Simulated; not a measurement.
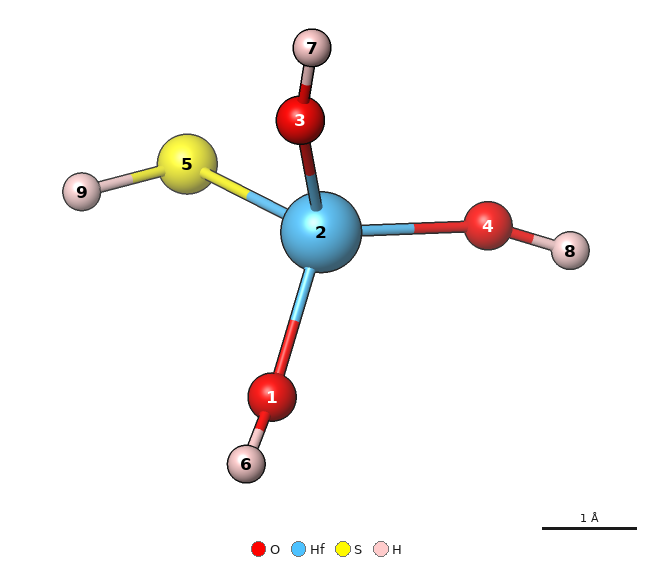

Orthographic view. Depth is shown by fading: the farther an atom, the more it takes the colour of the background. Charge 0, singlet. Computed geometry: PBE0-D4/def2-TZVP optimisation.

Give the geometry as a Z-matrix, atoms in numerical order, with these reference atoms: 2 to 1; 3 to 2, 1; 4 to 2, 1, 3; 5 to 2, 4, 3; 6 to 1, 2, 4; 7 to 3, 2, 4; 8 to 4, 2, 1; 9 to 5, 2, 4.

```
O  
Hf   1   1.920
O    2   1.922   1   108.7
O    2   1.916   1   113.0   3   124.3
S    2   2.478   4   104.6   3   118.6
H    1   0.951   2   160.1   4   117.2
H    3   0.951   2   158.4   4    33.3
H    4   0.952   2   160.9   1    -6.1
H    5   1.346   2    92.4   4   172.8
```

A run of the PBE0-D4/def2-TZVP relaxation behind this (9 atoms in its input) took 96 s on 4 threads of Arm Neoverse V2. The host was shared, so the time is rough. The program was a development build.
